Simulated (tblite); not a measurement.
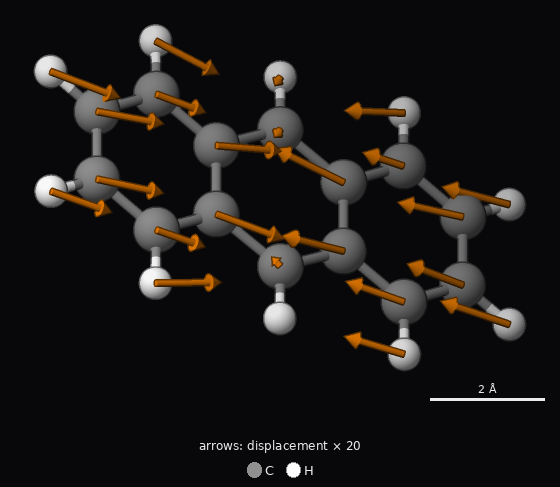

A relaxation of C$_{14}$H$_{10}$ (charge +1, multiplicity 2). The starting structure is drawn; orange arrows show the displacements, magnified 20 times. The two geometries are superimposed by the best rigid fit.

A ball-and-stick model, seen at a tilt.

Method: tblite, GFN2-xTB geometry optimisation, gas phase. 

**What did the optimiser do to the structure, and how much energy did it gain?**

The energy falls by 44.3 kJ/mol in 16 geometry steps. The atom that moves furthest after the best rigid fit is a C atom (0.075 Å). By element the largest moves are C 0.075 Å, H 0.072 Å. Among the contacts that change: C–C 1.477 → 1.401 Å, C–C 1.410 → 1.432 Å, C–C 1.390 → 1.410 Å, C–H 1.098 → 1.080 Å. Cost: 0.17 s on 1 thread of Arm Neoverse V2 (shared host).
